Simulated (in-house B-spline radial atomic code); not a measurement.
System: the Pu⁶⁸⁺ ion, configuration [Ar] 3d8 (open shells shared over both j by 2j + 1). Method: Dirac-Hartree-Fock, average of configuration, Fermi nucleus, basis-set limit; computed with an in-house B-spline radial code.

Wanted: the large and small radial components of the 3d3/2 spinor.

The spinor has κ = 2: the large component has l = 2 and 0 radial nodes, the small one has l = 1. The small component carries 0.99 % of the norm; ⟨r⟩ = 0.126 bohr and the eigenvalue is −8409 eV.

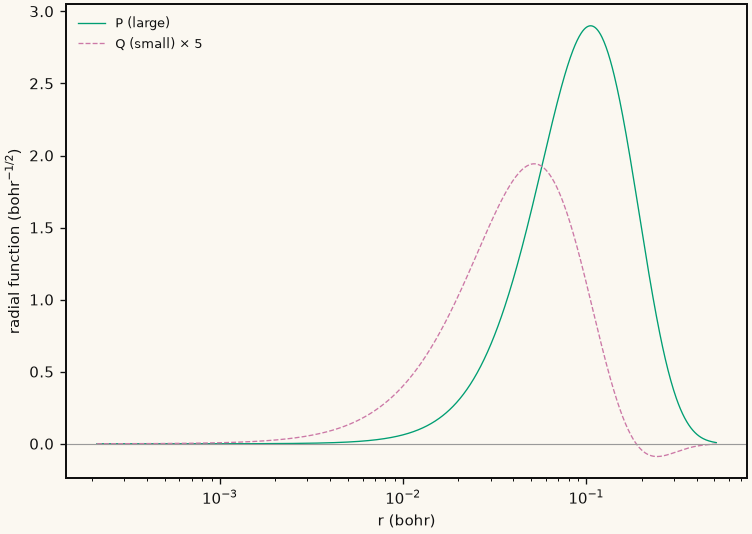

Timing: a run of the calculation behind this needed 0.56 s of wall time on one thread (processor not recorded).
